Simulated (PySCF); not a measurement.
**NMR shielding calculation, with input and output: C₆H₅NO**

System: C₆H₅NO, SMILES C=C1C(C#N)=C1OC.
Method: GIAO PBE0/pcSseg-1 NMR shielding, non-relativistic, gas phase (PySCF 2.14.0).

The geometry comes from this level: GFN2-xTB, NEB image 6 of 0 to 8. It belongs to a series of runs on one base structure; here: NEB image 6 of 0 to 8. Figures and captions count atoms from 1; the log counts them from 0 in places.

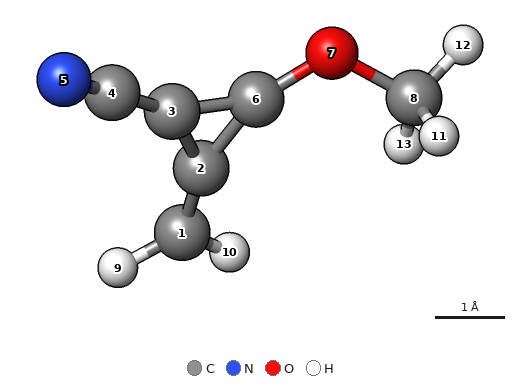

Figure 1. The input geometry (ball-and-stick view, seen at a tilt; atoms are numbered from 1 in the order of the input).

The input:
```
{"job": {"kind": "nmr", "xc": "PBE0", "basis": "pcSseg-1", "pop": false}, "charge": 0, "multiplicity": 1}
C      2.089800     0.685800    -0.380600
C      0.845200     0.655800     0.040200
C     -0.340400     1.380900     0.529500
C     -1.017400     2.553500     0.742400
N     -1.611700     3.532100     0.861700
C     -0.393800     0.040900     0.413200
O     -1.163500    -1.007000     0.556100
C     -0.940500    -2.104100    -0.318300
H      2.612900     1.619600    -0.492200
H      2.633800    -0.211600    -0.620200
H     -1.514400    -1.928100    -1.232800
H     -1.318700    -2.994400     0.180000
H      0.114400    -2.222800    -0.568200
```

The first line tells a small driver script what to run in PySCF; the rest is the geometry in Å.

Hardware: 1 CPU thread, shared host.

Command:
```bash
OMP_NUM_THREADS=1 python <driver script> task.json out
```

Output:
```
coarse grid: 11768 points
cycle   1  E = -360.8607655271  dE =  1.589e+00  |g| = 6.289e-01  |ddm| = 3.680e+00
cycle   2  E = -360.6266900771  dE =  2.341e-01  |g| = 1.204e+00  |ddm| = 1.786e+00
cycle   3  E = -360.9401641752  dE = -3.135e-01  |g| = 2.114e-01  |ddm| = 1.251e+00
cycle   4  E = -360.9490323359  dE = -8.868e-03  |g| = 8.022e-02  |ddm| = 2.178e-01
cycle   5  E = -360.9502908830  dE = -1.259e-03  |g| = 2.263e-02  |ddm| = 8.674e-02
cycle   6  E = -360.9504049357  dE = -1.141e-04  |g| = 6.678e-03  |ddm| = 2.558e-02
cycle   7  E = -360.9504145537  dE = -9.618e-06  |g| = 1.721e-03  |ddm| = 7.256e-03
final grid: 116312 points
cycle   8  E = -361.0082624620  dE = -1.334e-05  |g| = 1.181e-02  |ddm| = 3.516e-02
cycle   9  E = -361.0082152410  dE =  4.722e-05  |g| = 1.966e-02  |ddm| = 2.392e-02
cycle  10  E = -361.0082881681  dE = -7.293e-05  |g| = 2.186e-03  |ddm| = 1.699e-02
cycle  11  E = -361.0082893220  dE = -1.154e-06  |g| = 4.570e-04  |ddm| = 2.430e-03
cycle  12  E = -361.0082893713  dE = -4.932e-08  |g| = 1.378e-04  |ddm| = 6.170e-04
cycle  13  E = -361.0082893741  dE = -2.805e-09  |g| = 8.238e-05  |ddm| = 1.577e-04
cycle  14  E = -361.0082893756  dE = -1.477e-09  |g| = 2.394e-05  |ddm| = 8.580e-05
cycle  15  E = -361.0082893757  dE = -1.221e-10  |g| = 3.947e-06  |ddm| = 2.176e-05
```

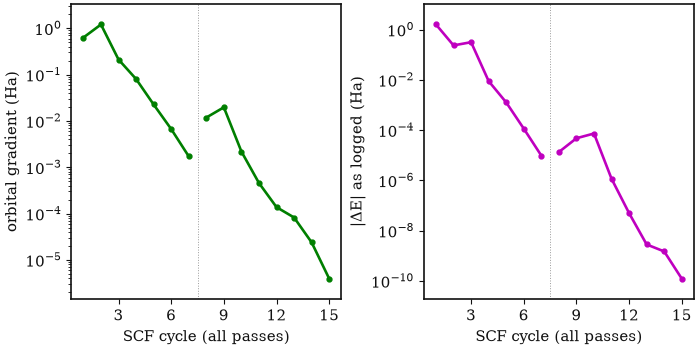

Figure 2. Convergence of the self-consistent field: orbital gradient and size of the energy change against the SCF cycle. The dotted line marks the change from a coarse to the final integration grid. The first 7 cycles use a coarse grid, the final grid takes over at cycle 8, and the field converges after 15 cycles in all.

```
converged SCF energy = -361.0082893757

GIAO shielding tensors (ppm)
atom      isotropic    diamagn.    paramagn.     s11        s22        s33       span
  0 C      115.454     255.502    -140.048     38.155    127.480    180.728    142.573
  1 C       63.861     259.678    -195.817    -51.007     67.356    175.235    226.242
  2 C       97.742     256.056    -158.314     21.624     89.324    182.278    160.654
  3 C       74.480     261.326    -186.845    -39.067    -31.046    293.555    332.622
  4 N      -74.574     341.608    -416.182   -233.146   -190.180    199.605    432.751
  5 C       23.779     246.443    -222.663    -75.463     34.276    112.525    187.988
  6 O      207.591     393.940    -186.348     45.357    233.747    343.670    298.313
  7 C      124.370     245.325    -120.955     94.547     95.036    183.526     88.979
  8 H       27.509      28.540      -1.031     24.496     26.341     31.691      7.194
  9 H       27.350      31.307      -3.957     24.788     26.200     31.064      6.276
 10 H       27.624      28.549      -0.925     23.947     25.580     33.344      9.397
 11 H       27.338      27.429      -0.092     23.977     25.218     32.818      8.841
 12 H       27.456      30.036      -2.580     24.125     26.622     31.620      7.495
```

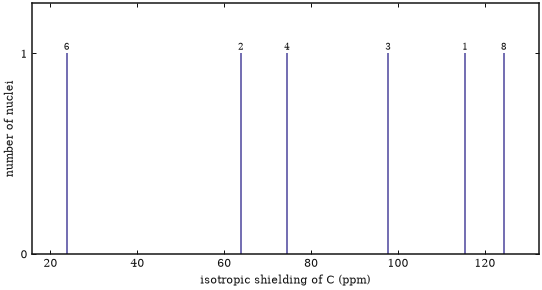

Figure 3. Isotropic shieldings of the carbon nuclei in this fixed geometry, labelled by atom number; shielding grows to the right, so chemical shift grows to the left. The least shielded is C6 (23.8 ppm), the most shielded C8 (124.4 ppm).

Summary:

```json
{"quantity": "outcome", "value": "converged"}
{"quantity": "total energy", "value": "−361.008289 hartree"}
{"quantity": "HOMO", "value": "−6.49 eV"}
{"quantity": "LUMO", "value": "−1.71 eV"}
{"quantity": "dipole moment", "value": "5.84 D"}
{"quantity": "isotropic shielding, C", "value": "23.8 to 124.4 ppm"}
{"quantity": "isotropic shielding, N", "value": "−74.6 ppm"}
{"quantity": "isotropic shielding, O", "value": "207.6 ppm"}
{"quantity": "isotropic shielding, H", "value": "27.3 to 27.6 ppm"}
{"quantity": "wall time", "value": "39 s"}
{"quantity": "peak memory", "value": "0.8 GiB"}
```

Hardware: one thread of Intel Xeon at 2.5 GHz. The machine was shared with other jobs.
